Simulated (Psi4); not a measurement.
**MnH (SMILES [H][Mn]): levels of theory compared**

We compute a comparison of 4 runs (UHF/6-31G**, UB3LYP/6-31G*, U-wB97X-D/def2-QZVP, UCCSD/cc-pVDZ) of MnH. 

The results are computed with Psi4 1.11.

## (1) The structure to begin with

MnH: 2 atoms, total charge 0, spin state septet. As SMILES, `[H][Mn]`. Geometry: a GFN2-xTB relaxation, a rough one for these elements and not checked as a minimum.

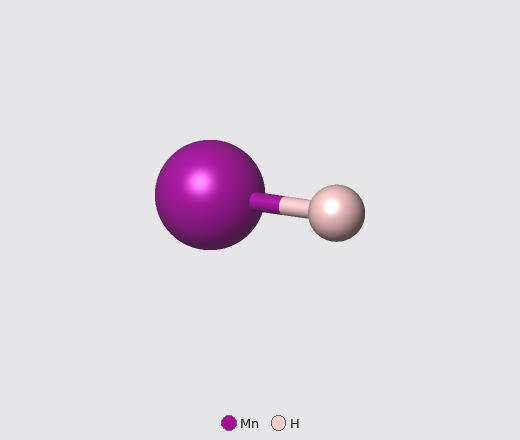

The structure, seen from a chosen angle (manganese purple, hydrogen pink).

## (2) Energy and gradient at UHF/6-31G(d,p) (spherical functions) (run 1)

run.py

```python
import psi4

psi4.set_memory('1600 MB')
psi4.set_num_threads(1)
psi4.core.set_output_file('hmn.out', False)

geom = psi4.geometry("""
0 7
Mn     0.000300     0.005880    -0.812040
H     -0.000300    -0.005880     0.812040
symmetry c1
no_reorient
no_com
""")

options = {'basis': '6-31G**', 'reference': 'uhf', 'puream': True, 'e_convergence': 1e-09, 'd_convergence': 1e-08, 'scf_type': 'pk', 'maxiter': 200}
psi4.set_options(options)

result, w = psi4.gradient('hf', return_wfn=True)
print('gradient / Eh bohr^-1')
print(result.np.round(6))
print(f'energy = {w.energy():.10f} Eh')
```

On the command line:

```console
$ python run.py
```

hmn.out:

```text
[...]
  Running in c1 symmetry.
[...]
  Nuclear repulsion =    8.145585532854616
[...]
  Multiplicity = 7
[...]
  Nalpha       = 16
  Nbeta        = 10
[...]
    Number of basis functions: 39
[...]
   @UHF iter   1: -1149.86376802669474   -1.55455e+00   2.03408e-02 DIIS/ADIIS
[...]
   @UHF iter  14: -1150.26049981132201   -1.13687e-12   8.05199e-09 DIIS
[...]
   @S^2 Observed:                1.200410369E+01
[...]
    Orbital Energies [Eh]
    ---------------------
    Alpha Occupied:
       1A   -240.525932     2A    -29.185975     3A    -24.889907
       4A    -24.889907     5A    -24.889323     6A     -4.025312
       7A     -2.734492     8A     -2.734492     9A     -2.732929
      10A     -0.640724    11A     -0.640319    12A     -0.640319
      13A     -0.634991    14A     -0.634991    15A     -0.402601
      16A     -0.243060
    Alpha Virtual:
      17A      0.025259    18A      0.025259    19A      0.134696
      20A      0.162756    21A      0.350239    22A      0.350239
      23A      0.470794    24A      1.159488    25A      1.530195
[...]
  @UHF Final Energy: -1150.26049981132201
   => Energetics <=
    Nuclear Repulsion Energy =              8.1455855328546161
    One-Electron Energy =               -1601.7865602323415715
    Two-Electron Energy =                 443.3804748881651108
    Total Energy =                      -1150.2604998113220063
  UHF NO Occupations:
  HONO-2 :   14  A 1.0000000
  HONO-1 :   15  A 1.0000000
[...]
 Multipole Moments:
 ------------------------------------------------------------------------------------
     Multipole            Electronic (a.u.)      Nuclear  (a.u.)        Total (a.u.)
 ------------------------------------------------------------------------------------
 L = 1.  Multiply by 2.5417464519 to convert [e a0] to [Debye]
 Dipole X            :         -0.0134069            0.0136060            0.0001992
 Dipole Y            :         -0.2627748            0.2666782            0.0039033
 Dipole Z            :         36.2897372          -36.8287969           -0.5390597
 Magnitude           :                                                    0.5390739
[...]
  -Total Gradient:
     Atom            X                  Y                   Z
    ------   -----------------  -----------------  -----------------
       1       -0.000013419450    -0.000263021243     0.036323770308
       2        0.000013419450     0.000263021242    -0.036323770360
[...]
```

Standard output:

```text
gradient / Eh bohr^-1
[[-1.3000e-05 -2.6300e-04  3.6324e-02]
 [ 1.3000e-05  2.6300e-04 -3.6324e-02]]
energy = -1150.2604998113 Eh
```

Run time: 2.2 s. Hardware: 1 thread of Intel Xeon Platinum 8488C (Sapphire Rapids), shared host; peak memory 0.22 GiB.

## (3) Energy and gradient at UB3LYP/6-31G(d) (Cartesian functions) (run 2)

calc.inp

```
memory 1600 mb

molecule m {
  0 7
  Mn     0.000300     0.005880    -0.812040
  H     -0.000300    -0.005880     0.812040
  symmetry c1
  no_reorient
  no_com
}

set {
  basis                6-31G*
  reference            uks
  puream               false
  e_convergence        1e-09
  d_convergence        1e-08
  scf_type             pk
  dft_radial_points    99
  dft_spherical_points 590
  maxiter              200
}

E, wfn = gradient('b3lyp', return_wfn=True)
oeprop(wfn, 'DIPOLE', 'MULLIKEN_CHARGES', 'MAYER_INDICES')
```

On the command line:

```console
$ psi4 calc.inp calc.out -n 1
```

calc.out:

```text
[...]
  Running in c1 symmetry.
[...]
  Nuclear repulsion =    8.145585532854616
[...]
  Multiplicity = 7
[...]
  Nalpha       = 16
  Nbeta        = 10
[...]
    Number of basis functions: 41
[...]
   @UKS iter   1: -1150.58758948517448   -1.61633e-01   3.80299e-02 DIIS/ADIIS
[...]
   @UKS iter  13: -1151.42501431910750    0.00000e+00   1.63555e-09 DIIS
[...]
   @S^2 Observed:                1.200245756E+01
[...]
  @UKS Final Energy: -1151.42501431910750
   => Energetics <=
    Nuclear Repulsion Energy =              8.1455855328546161
    One-Electron Energy =               -1601.9151838531342946
    Two-Electron Energy =                 484.6064910894696141
    DFT Exchange-Correlation Energy =     -42.2619070882974128
    Empirical Dispersion Energy =           0.0000000000000000
    VV10 Nonlocal Energy =                  0.0000000000000000
    Total Energy =                      -1151.4250143191075040
[...]
  -Total Gradient:
     Atom            X                  Y                   Z
    ------   -----------------  -----------------  -----------------
       1       -0.000008390718    -0.000164458082     0.022711996644
       2        0.000008390711     0.000164457927    -0.022711975406
[...]
 Multipole Moments:
 ------------------------------------------------------------------------------------
     Multipole            Electronic (a.u.)      Nuclear  (a.u.)        Total (a.u.)
 ------------------------------------------------------------------------------------
 L = 1.  Multiply by 2.5417464519 to convert [e a0] to [Debye]
 Dipole X            :         -0.0134706            0.0136060            0.0001354
 Dipole Y            :         -0.2640237            0.2666782            0.0026544
 Dipole Z            :         36.4622133          -36.8287969           -0.3665836
 Magnitude           :                                                    0.3665933
[...]
  Mulliken Charges: (a.u.)
   Center  Symbol    Alpha    Beta     Spin     Total
       1    MN    15.34424  9.39433  5.94992  0.26143
       2     H     0.65576  0.60567  0.05008 -0.26143
   Total alpha = 16.00000, Total beta = 10.00000, Total charge = -0.00000
  Mayer Bond Indices:
  Total Bond Index:
  Irrep: 1 Size: 2 x 2
                 1                   2
[...]
```

Run time: 5.7 s. Hardware: 1 thread of Intel Xeon Platinum 8488C (Sapphire Rapids), shared host; peak memory 0.34 GiB.

## (4) The response to a field at U-wB97X-D/def2-QZVP (density fitting) (run 3)

calc.in

```
memory 1600 MB

molecule {
  0 7
  Mn     0.000300     0.005880    -0.812040
  H     -0.000300    -0.005880     0.812040
  units angstrom
  no_reorient
  no_com
}

set globals {
  basis     def2-QZVP
  reference uks
}

properties('wb97x-d', properties=['dipole_polarizabilities'])
print_variables()
```

On the command line:

```console
$ psi4 -n 1 calc.in calc.out
```

calc.out:

```text
[...]
  Running in c1 symmetry.
[...]
  Nuclear repulsion =    8.145585532854616
[...]
  Multiplicity = 7
[...]
  Nalpha       = 16
  Nbeta        = 10
[...]
    Number of basis functions: 114
[...]
   @DF-UKS iter   1: -1150.74470797184085   -5.34573e-01   1.46202e-02 DIIS/ADIIS
[...]
   @DF-UKS iter  13: -1151.56888494620716   -1.74797e-07   4.79595e-07 DIIS
[...]
   @S^2 Observed:                1.200173797E+01
[...]
    Orbital Energies [Eh]
    ---------------------
    Alpha Occupied:
       1A   -235.751366     2A    -27.537918     3A    -23.590162
       4A    -23.590162     5A    -23.587270     6A     -3.423450
       7A     -2.285295     8A     -2.285295     9A     -2.276659
      10A     -0.481638    11A     -0.467634    12A     -0.467634
      13A     -0.461038    14A     -0.461038    15A     -0.365041
      16A     -0.231107
    Alpha Virtual:
      17A      0.009087    18A      0.009087    19A      0.070294
      20A      0.074940    21A      0.102162    22A      0.102162
      23A      0.138172    24A      0.155641    25A      0.155641
[...]
  @DF-UKS Final Energy: -1151.56888494620716
   => Energetics <=
    Nuclear Repulsion Energy =              8.1455855328546161
    One-Electron Energy =               -1601.9580943471216870
    Two-Electron Energy =                 481.1036212410958228
    DFT Exchange-Correlation Energy =     -38.8599795558611376
    Empirical Dispersion Energy =          -0.0000178171746628
    VV10 Nonlocal Energy =                  0.0000000000000000
    Total Energy =                      -1151.5688849462071630
[...]
 Multipole Moments:
 ------------------------------------------------------------------------------------
     Multipole            Electronic (a.u.)      Nuclear  (a.u.)        Total (a.u.)
 ------------------------------------------------------------------------------------
 L = 1.  Multiply by 2.5417464519 to convert [e a0] to [Debye]
 Dipole X            :         -0.0135046            0.0136060            0.0001014
 Dipole Y            :         -0.2646899            0.2666782            0.0019882
 Dipole Z            :         36.5542169          -36.8287969           -0.2745799
 Magnitude           :                                                    0.2745871
[...]
```

Wall time 20 s (1 thread of Intel Xeon Platinum 8488C (Sapphire Rapids), shared host); peak memory 0.46 GiB.

## (5) The energy at UCCSD/cc-pVDZ (run 4)

hmn.in

```
memory 1.6 GB

molecule {
  0 7
  Mn     0.00056692     0.01111159    -1.53453320
  H     -0.00056692    -0.01111159     1.53453320
  units bohr
  symmetry c1
  no_reorient
  no_com
}

set basis cc-pVDZ
set reference uhf
set puream true
set e_convergence 1e-09
set d_convergence 1e-08
set scf_type pk
set num_frozen_docc 5
set maxiter 200

energy("ccsd")
```

On the command line:

```console
$ psi4 -n 1 hmn.in hmn.out
```

hmn.out:

```text
[...]
  Running in c1 symmetry.
[...]
  Nuclear repulsion =    8.145585548317648
[...]
  Multiplicity = 7
[...]
  Nalpha       = 16
  Nbeta        = 10
[...]
    Number of basis functions: 48
[...]
   @UHF iter   1: -1150.00885824914849   -1.51145e+00   1.84233e-02 DIIS/ADIIS
[...]
   @UHF iter  15: -1150.41719772384840   -1.36424e-12   2.78267e-09 DIIS
[...]
   @S^2 Observed:                1.200597684E+01
[...]
    Orbital Energies [Eh]
    ---------------------
    Alpha Occupied:
       1A   -240.542513     2A    -29.186105     3A    -24.888952
       4A    -24.888952     5A    -24.888145     6A     -4.028392
       7A     -2.735019     8A     -2.735019     9A     -2.733842
      10A     -0.652807    11A     -0.652807    12A     -0.652405
      13A     -0.646040    14A     -0.646040    15A     -0.406582
      16A     -0.253864
    Alpha Virtual:
      17A      0.023168    18A      0.023168    19A      0.094952
      20A      0.124747    21A      0.186945    22A      0.186945
      23A      0.213697    24A      0.242660    25A      0.242660
[...]
  @UHF Final Energy: -1150.41719772384840
   => Energetics <=
    Nuclear Repulsion Energy =              8.1455855483176478
    One-Electron Energy =               -1601.9761993918202734
    Two-Electron Energy =                 443.4134161196540731
    Total Energy =                      -1150.4171977238484033
  UHF NO Occupations:
  HONO-2 :   14  A 1.0000000
  HONO-1 :   15  A 1.0000000
[...]
 Multipole Moments:
 ------------------------------------------------------------------------------------
     Multipole            Electronic (a.u.)      Nuclear  (a.u.)        Total (a.u.)
 ------------------------------------------------------------------------------------
 L = 1.  Multiply by 2.5417464519 to convert [e a0] to [Debye]
 Dipole X            :         -0.0134683            0.0136061            0.0001377
 Dipole Y            :         -0.2639785            0.2666782            0.0026997
 Dipole Z            :         36.4559667          -36.8287968           -0.3728301
 Magnitude           :                                                    0.3728399
[...]
      * MP2 total energy                      = -1150.702330497293815
[...]
      * CCSD total energy                     = -1150.717607459028613
[...]
```

Wall time 45 s (1 thread of Intel Xeon Platinum 8488C (Sapphire Rapids), shared host); peak memory 1.2 GiB.

## (6) All runs side by side

```
run                                  level  Cartesian functions         integration grid   energy (Eh)  dipole moment (D)  HOMO energy (eV)  LUMO energy (eV)  wall time
  1      UHF/6-31G** (spherical functions)                   no                        –  -1150.260500               1.37             -6.61              0.69      2.2 s
  2    UB3LYP/6-31G* (Cartesian functions)                  yes  99 radial × 590 angular  -1151.425014               0.93             -4.32             -2.63      5.7 s
  3  U-wB97X-D/def2-QZVP (density fitting)                   no  75 radial × 302 angular  -1151.568885               0.70             -6.29             -0.75       20 s
  4                          UCCSD/cc-pVDZ                   no                        –  -1150.717607                  –             -6.91              0.63       45 s
```

## (7) Summary of results

```
                                                         quantity           value
                                              run 4: total energy  -1150.71761 Eh
run 4: HOMO energy (Hartree–Fock orbitals) (highest over α and β)        -6.91 eV
 run 4: LUMO energy (Hartree–Fock orbitals) (lowest over α and β)         0.63 eV
               run 4: correlation energy (5 core orbitals frozen)      -300.4 mEh
                         run 4: ⟨S²⟩ of the reference determinant          12.006
                                             run 4: T1 diagnostic           0.027
```

**Reading.** Over runs 1, 2, 3 the dipole moment (its size) runs from 0.70 D (U-wB97X-D/def2-QZVP) to 1.37 D (UHF/6-31G**). The two ends differ in method and basis. Totals of different functionals can't be ranked against each other. All runs together took 73 s, the longest 45 s.
